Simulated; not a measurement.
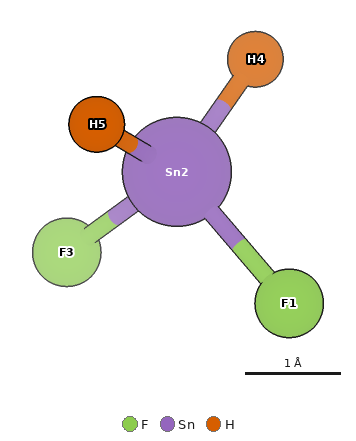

**Figure 1.** The structure as given in the input (ball-and-stick view, seen at a tilt; atoms are numbered from 1 in the order of the input). Sticks mark near contacts. Bond lengths as drawn: F–Sn 1.89 Å and H–Sn 1.63 Å.

# Single-point calculation of SnH₂F₂ (charge +1)

System: SnH₂F₂, charge +1, multiplicity 2.
Method: HF/STO-3G, UHF.

The geometry was optimised with HF/STO-3G.

## Input
```yaml
crystal:
  periodic: [false, false, false]
  atoms:
    - {symbol: F, position_ang: [-0.369976, -0.337360, 1.741362]}
    - {symbol: Sn, position_ang: [0.098884, -0.058454, -0.066537]}
    - {symbol: F, position_ang: [-1.247472, 1.112789, -0.684297]}
    - {symbol: H, position_ang: [0.019380, -1.466427, -0.879514]}
    - {symbol: H, position_ang: [1.549184, 0.675653, -0.152314]}
basis:
  gaussian: {orbitals: STO-3G}
total_charge: 1
magnetization: {spin_polarized: true, initial_magnetization: 1}
hamiltonian: {xc: hf}
```

Hardware: 1 thread of AMD EPYC (Zen 5), 176 GiB of memory available, shared host.

Command:
```bash
dft run input.yaml --threads 1 --pin off --max-ram 3480MiB --events-out events.jsonl --progress --plain --runs-dir runs
```

## The program's output
```
Functional definition: HF
  name "HF"
  exchange = exact_x
  correlation = 0
537 factors; integrals over basis functions are off by at most 3.5e-5 eV
mean field evaluation 1: about -167619.8496 eV, gradient 2.3e1 eV
mean field evaluation 2: about -167619.8881 eV, gradient 2.3e1 eV
mean field evaluation 4: about -167627.5103 eV, gradient 2.5e0 eV
mean field evaluation 8: about -167627.8316 eV, gradient 3.4e-1 eV
mean field evaluation 16: about -167624.1208 eV, gradient 2.3e1 eV
mean field evaluation 32: about -167627.7710 eV, gradient 9.0e-1 eV
mean field evaluation 64: about -167629.7090 eV, gradient 3.6e-2 eV
mean field evaluation 96: about -167629.7090 eV, gradient 1.8e-2 eV
mean field evaluation 128: about -167627.3432 eV, gradient 3.2e0 eV
mean field evaluation 160: about -167629.7090 eV, gradient 5.7e-2 eV
mean field evaluation 192: about -167627.8307 eV, gradient 7.1e-6 eV
mean field -167629.74345255 eV, -6160.2794483602 hartree, gradient 8.1e-6 eV, S^2 0.752000; 6 other end points of the search recorded, 0 dependent functions left out
reference -167629.74345255 eV, -6160.2794483602 hartree; 35, 34 occupied and 4, 5 virtual orbitals, 537 factors
Total energy: -167629.74345255 eV, -6160.2794483602 hartree
```

## Key numbers

```tsv
quantity	value
outcome	converged
total energy	−6160.279448 hartree
basis functions	39
⟨S²⟩	0.752
SCF solution under orbital rotations	stable
wall time	1.9 s
peak memory	0.13 GiB
```
